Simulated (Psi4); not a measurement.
**U-wB97X-V/cc-pVTZ run of SiHCl2 (SMILES Cl[SiH]Cl)**

What is the vertical doublet–quartet gap of SiHCl2 at U-wB97X-V/cc-pVTZ? 

Program for the calculation: Psi4 1.11.

3 further runs of the same task are left out: 3 set aside as unsound or not needed.

## Step 1: The structure to begin with

The species is SiHCl2 (4 atoms), meant as a doublet with charge 0. SMILES: `Cl[SiH]Cl`. The shape is that of a PBE0-D4/def2-TZVP optimisation.

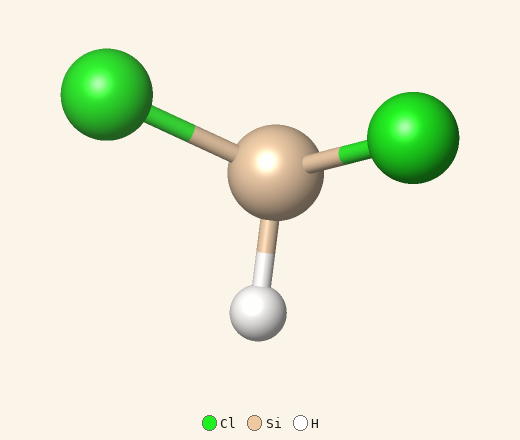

The structure, seen from a chosen angle (chlorine green, silicon light orange, hydrogen white).

## Step 2: A single-point energy at U-wB97X-V/cc-pVTZ

Contents of calc.inp:

```
memory 1600 MB

molecule {
  0 2
  Cl    -1.646600     0.177800     0.889400
  Si     0.187600    -0.414200     0.200000
  Cl     0.250900    -0.281300    -1.841700
  H      1.208200     0.517700     0.752400
  units angstrom
  symmetry c1
  no_reorient
  no_com
}

set {
  basis cc-pVTZ
  reference uks
  puream true
  e_convergence 1e-09
  d_convergence 1e-08
  scf_type pk
  dft_radial_points 99
  dft_spherical_points 590
  maxiter 200
}

e_tot, wfn = energy('wb97x-v', return_wfn=True)
print_variables()
```

The run is started by

```
psi4 calc.inp calc.out -n 1
```

calc.out:

```text
Psi4 1.11 release

   => Loading Basis Set <=

    Name: CC-PVTZ
    Role: ORBITAL
    Keyword: BASIS

         ---------------------------------------------------------
                                   SCF
                              UKS Reference
                        1 Threads,   1525 MiB Core
         ---------------------------------------------------------

  ==> Geometry <==

    Molecular point group: c1
    Full point group: C1

    Geometry (in Angstrom), charge = 0, multiplicity = 2:

       Center              X                  Y                   Z               Mass
    ------------   -----------------  -----------------  -----------------  -----------------
         CL          -1.646600000000     0.177800000000     0.889400000000    34.968852682000
         SI           0.187600000000    -0.414200000000     0.200000000000    27.976926534650
         CL           0.250900000000    -0.281300000000    -1.841700000000    34.968852682000
         H            1.208200000000     0.517700000000     0.752400000000     1.007825032230

  Running in c1 symmetry.

  Rotational constants: A =      0.28419  B =      0.08329  C =      0.06716 [cm^-1]
  Rotational constants: A =   8519.81807  B =   2496.92973  C =   2013.27480 [MHz]
  Nuclear repulsion =  179.837223157490143

  Charge       = 0
  Multiplicity = 2
  Electrons    = 49
  Nalpha       = 25
  Nbeta        = 24

  ==> Algorithm <==

  SCF Algorithm Type is PK.
  DIIS enabled.
  MOM disabled.
  Fractional occupation disabled.
  Guess Type is SAD.
  Energy threshold   = 1.00e-09
  Density threshold  = 1.00e-08
  Integral threshold = 1.00e-12

  ==> Primary Basis <==

  Basis Set: CC-PVTZ
    Blend: CC-PVTZ
    Number of shells: 42
    Number of basis functions: 116
    Number of Cartesian functions: 132
    Spherical Harmonics?: true
    Max angular momentum: 3

  ==> DFT Potential <==

   => LibXC <=

    Version 7.1.2

   => Composite Functional: WB97X-V <=

    wB97X-V Hyb-GGA Exchange-Correlation Functional

    Deriv               =              1
    GGA                 =           TRUE
    Meta                =          FALSE

    Exchange Hybrid     =           TRUE
    MP2 Hybrid          =          FALSE

   => Exchange-Correlation Functionals <=

    1.0000   wB97X-V range-separated functional

   => Exact (HF) Exchange <=

    0.8330            HF,LR [omega = 0.3000]
    0.1670               HF

   => LibXC Density Thresholds  <==

    XC_HYB_GGA_XC_WB97X_V:  1.00E-14

   => VV10 Non-Local Parameters <=

    VV10 B              =     6.0000E+00
    VV10 C              =     1.0000E-02

   => Molecular Quadrature <=

    Radial Scheme          =       TREUTLER
    Pruning Scheme         =           NONE
    Nuclear Scheme         =       TREUTLER

    Blocking Scheme        =         OCTREE
    BS radius alpha        =              1
    Pruning alpha          =              1
    Radial Points          =             99
    Spherical Points       =            590
    Total Points           =         219536
    Total Blocks           =           1690
    Max Points             =            256
    Max Functions          =            116
    Weights Tolerance      =       1.00E-15

  ==> Integral Setup <==

  Using in-core PK algorithm.
   Calculation information:
      Number of atoms:                   4
      Number of AO shells:              42
      Number of primitives:            188
      Number of atomic orbitals:       132
      Number of basis functions:       116

      Integral cutoff                 1.00e-12
      Number of threads:                 1

  Performing in-core PK
  Using 69084873 doubles for integral storage.
  We computed 400790 shell quartets total.
  Whereas there are 408156 unique shell quartets.

  Computing range-separated integrals for PK
  We computed 400790 wK shell quartets total.
  Whereas there are 408156 wK unique shell quartets.

  ==> DiskJK: Disk-Based J/K Matrices <==

    J tasked:                  Yes
    K tasked:                  Yes
    wK tasked:                 Yes
    Omega:               3.000E-01
    Memory [MiB]:             1029
    Schwarz Cutoff:          1E-12

  Cached 16.7% of DFT collocation blocks in 0.102 [GiB].

  Minimum eigenvalue in the overlap matrix is 3.6311776704E-03.
  Reciprocal condition number of the overlap matrix is 8.1040400210E-04.
    Using symmetric orthogonalization.

  ==> Pre-Iterations <==

  SCF Guess: Superposition of Atomic Densities via on-the-fly atomic UHF (no occupation information).

   -------------------------
    Irrep   Nso     Nmo
   -------------------------
     A        116     116
   -------------------------
    Total     116     116
   -------------------------

  ==> Iterations <==

                        Total Energy        Delta E     RMS |[F,P]|

   @UKS iter SAD: -1210.13840759577056   -1.21014e+03   0.00000e+00
   @UKS iter   1: -1210.38076994744347   -2.42362e-01   2.33672e-03 DIIS/ADIIS
   @UKS iter   2: -1210.40063245107103   -1.98625e-02   1.19528e-03 DIIS/ADIIS
   @UKS iter   3: -1210.40802838313516   -7.39593e-03   2.31047e-04 DIIS/ADIIS
   @UKS iter   4: -1210.40851578954494   -4.87406e-04   6.73325e-05 DIIS
   @UKS iter   5: -1210.40861896157571   -1.03172e-04   1.81660e-05 DIIS
   @UKS iter   6: -1210.40862667637271   -7.71480e-06   7.03323e-06 DIIS
   @UKS iter   7: -1210.40862824107421   -1.56470e-06   2.11679e-06 DIIS
   @UKS iter   8: -1210.40862840668751   -1.65613e-07   6.21489e-07 DIIS
   @UKS iter   9: -1210.40862841808212   -1.13946e-08   1.90274e-07 DIIS
   @UKS iter  10: -1210.40862841889293   -8.10815e-10   5.64164e-08 DIIS
   @UKS iter  11: -1210.40862841898388   -9.09495e-11   1.50277e-08 DIIS
   @UKS iter  12: -1210.40862841899434   -1.04592e-11   4.89728e-09 DIIS
  Energy and wave function converged.

  ==> Post-Iterations <==

   Electrons on quadrature grid:
      Nalpha   =   25.0000003504 ; deviation = 3.504e-07
      Nbeta    =   24.0000002746 ; deviation = 2.746e-07
      Ntotal   =   49.0000006249 ; deviation = 6.249e-07

   @Spin Contamination Metric:   2.334554454E-03
   @S^2 Expected:                7.500000000E-01
   @S^2 Observed:                7.523345545E-01
   @S   Expected:                5.000000000E-01
   @S   Observed:                5.000000000E-01

    Orbital Energies [Eh]
    ---------------------

    Alpha Occupied:

       1A   -101.559931     2A   -101.559924     3A    -66.238520
       4A     -9.577603     5A     -9.577595     6A     -7.331182
       7A     -7.331175     8A     -7.326132     9A     -7.326124
      10A     -7.325407    11A     -7.325400    12A     -5.469006
      13A     -3.821289    14A     -3.819809    15A     -3.817041
      16A     -0.988619    17A     -0.963068    18A     -0.663810
      19A     -0.527428    20A     -0.526340    21A     -0.490232
      22A     -0.454794    23A     -0.447252    24A     -0.439120
      25A     -0.328062

    Alpha Virtual:

      26A      0.079069    27A      0.080695    28A      0.124575
      29A      0.208478    30A      0.248782    31A      0.259131
      32A      0.271391    33A      0.273740    34A      0.280505
      35A      0.322059    36A      0.322425    37A      0.361546
      38A      0.427997    39A      0.432688    40A      0.439171
      41A      0.460729    42A      0.488047    43A      0.499064
      44A      0.510021    45A      0.551708    46A      0.557722
      47A      0.636461    48A      0.643912    49A      0.681014
      50A      0.686283    51A      0.697341    52A      0.715734
      53A      0.737593    54A      0.824268    55A      0.947290
      56A      0.970043    57A      1.000378    58A      1.036534
      59A      1.042471    60A      1.065805    61A      1.095616
      62A      1.147542    63A      1.204839    64A      1.255497
      65A      1.309322    66A      1.313802    67A      1.328010
      68A      1.398464    69A      1.412205    70A      1.427797
      71A      1.571233    72A      2.020392    73A      2.024965
      74A      2.029143    75A      2.029503    76A      2.070346
      77A      2.087784    78A      2.093129    79A      2.102185
      80A      2.105078    81A      2.126374    82A      2.153752
      83A      2.178842    84A      2.179292    85A      2.183545
      86A      2.187252    87A      2.204205    88A      2.235475
      89A      2.250461    90A      2.289162    91A      2.302026
      92A      2.323702    93A      2.332088    94A      2.339808
      95A      2.371993    96A      2.393592    97A      2.464262
      98A      2.546279    99A      2.574871   100A      2.607295
     101A      2.639448   102A      2.690326   103A      2.700295
     104A      3.084779   105A      3.404319   106A      3.429695
     107A      3.471552   108A      3.621950   109A      3.676884
     110A      3.949372   111A      4.038982   112A      4.079338
     113A      4.089794   114A      4.832784   115A      4.987785
     116A      5.129714

    Beta Occupied:

       1A   -101.559222     2A   -101.559215     3A    -66.235572
       4A     -9.576934     5A     -9.576925     6A     -7.329905
       7A     -7.329898     8A     -7.324985     9A     -7.324978
      10A     -7.324666    11A     -7.324659    12A     -5.465286
      13A     -3.817423    14A     -3.815502    15A     -3.812013
      16A     -0.983494    17A     -0.958353    18A     -0.643050
      19A     -0.518942    20A     -0.518006    21A     -0.475115
      22A     -0.445771    23A     -0.441452    24A     -0.437329

    Beta Virtual:

      25A     -0.049368    26A      0.089049    27A      0.092553
      28A      0.135763    29A      0.214085    30A      0.252348
      31A      0.264453    32A      0.282593    33A      0.286265
      34A      0.289708    35A      0.323924    36A      0.337765
      37A      0.374742    38A      0.431653    39A      0.437829
      40A      0.441166    41A      0.462512    42A      0.491581
      43A      0.508414    44A      0.512861    45A      0.554520
      46A      0.568596    47A      0.640319    48A      0.648418
      49A      0.687459    50A      0.693382    51A      0.702417
      52A      0.723682    53A      0.742256    54A      0.828740
      55A      0.957788    56A      0.978538    57A      1.005724
      58A      1.045689    59A      1.055327    60A      1.074199
      61A      1.106944    62A      1.162895    63A      1.215005
      64A      1.260103    65A      1.319827    66A      1.329542
      67A      1.336871    68A      1.404485    69A      1.427763
      70A      1.439297    71A      1.576034    72A      2.023081
      73A      2.028412    74A      2.031838    75A      2.032271
      76A      2.073691    77A      2.093754    78A      2.096058
      79A      2.105412    80A      2.109354    81A      2.139521
      82A      2.158442    83A      2.181285    84A      2.181784
      85A      2.187200    86A      2.190296    87A      2.207688
      88A      2.239155    89A      2.254098    90A      2.292437
      91A      2.306221    92A      2.326880    93A      2.334607
      94A      2.343292    95A      2.375210    96A      2.395106
      97A      2.474711    98A      2.549608    99A      2.579572
     100A      2.612747   101A      2.643620   102A      2.695473
     103A      2.703900   104A      3.091794   105A      3.413145
     106A      3.437887   107A      3.477769   108A      3.632014
     109A      3.685027   110A      3.957792   111A      4.050179
     112A      4.090707   113A      4.099842   114A      4.842700
     115A      4.989826   116A      5.131728

    Final Occupation by Irrep:
              A
    DOCC [    24 ]
    SOCC [     1 ]
    NA   [    25 ]
    NB   [    24 ]

  @UKS Final Energy: -1210.40862841899434

   => Energetics <=

    Nuclear Repulsion Energy =            179.8372231574901434
    One-Electron Energy =               -2030.5360352238351425
    Two-Electron Energy =                 698.6931040968477191
    DFT Exchange-Correlation Energy =     -58.6060144842041382
    Empirical Dispersion Energy =           0.0000000000000000
    VV10 Nonlocal Energy =                  0.2030940347071034
    Total Energy =                      -1210.4086284189943399

  UHF NO Occupations:
  HONO-2 :   23  A 1.9997877
  HONO-1 :   24  A 1.9993085
  HONO-0 :   25  A 1.0000000
  LUNO+0 :   26  A 0.0006915
  LUNO+1 :   27  A 0.0002123
  LUNO+2 :   28  A 0.0002010
  LUNO+3 :   29  A 0.0000215

Computation Completed

Properties will be evaluated at   0.000000,   0.000000,   0.000000 [a0]

Properties computed using the SCF density matrix

 Multipole Moments:

 ------------------------------------------------------------------------------------
     Multipole            Electronic (a.u.)      Nuclear  (a.u.)        Total (a.u.)
 ------------------------------------------------------------------------------------

 L = 1.  Multiply by 2.5417464519 to convert [e a0] to [Debye]
 Dipole X            :         37.9324261          -37.5909990            0.3414271
 Dipole Y            :         13.2238805          -13.3048058           -0.0809253
 Dipole Z            :         24.1308461          -23.8799021            0.2509440
 Magnitude           :                                                    0.4313864

 ------------------------------------------------------------------------------------

	total time  =         58 seconds =       0.97 minutes

  Variable Map:
  ----------------------------------------------------------------------------
  "CURRENT ENERGY"              =>   -1210.408628418994
  "CURRENT REFERENCE ENERGY"    =>   -1210.408628418994
  "DD SOLVATION ENERGY"         =>       0.000000000000
  "DFT FUNCTIONAL TOTAL ENERGY" =>   -1210.408628418994
  "DFT TOTAL ENERGY"            =>   -1210.408628418994
  "DFT VV10 ENERGY"             =>       0.203094034707
  "DFT XC ENERGY"               =>     -58.606014484204
  "GRID ELECTRONS ALPHA"        =>      25.000000350375
  "GRID ELECTRONS BETA"         =>      24.000000274567
  "GRID ELECTRONS TOTAL"        =>      49.000000624942
  "NUCLEAR REPULSION ENERGY"    =>     179.837223157490
  "ONE-ELECTRON ENERGY"         =>   -2030.536035223835
  "PCM POLARIZATION ENERGY"     =>       0.000000000000
  "PE ENERGY"                   =>       0.000000000000
  "SCF ITERATION ENERGY"        =>   -1210.408628418994
  "SCF ITERATIONS"              =>      12.000000000000
  "SCF TOTAL ENERGY"            =>   -1210.408628418994
  "TWO-ELECTRON ENERGY"         =>     698.693104096848
  "XC GRID RADIAL POINTS"       =>      99.000000000000
  "XC GRID SPHERICAL POINTS"    =>     590.000000000000
  "XC GRID TOTAL POINTS"        =>  219536.000000000000

  Array Variable Map:
  ----------------------------------------------------------------------------
  "CURRENT DIPOLE"              =>       0.341427122330 ... 0.250943971030 1 by 3
  "SCF DIPOLE"                  =>       0.341427122330 ... 0.250943971030 1 by 3
  "SCF TOTAL ENERGIES"          =>   -1210.138407595771 ... -1210.408628418994 1 by 13

    Psi4 run time: 0:00:58.21
```

Run time: 59 s. Hardware: 1 thread of Intel Xeon 6975P-C (Granite Rapids), shared host; peak memory 1 GiB.

(Part 1 of 2 ends here.)
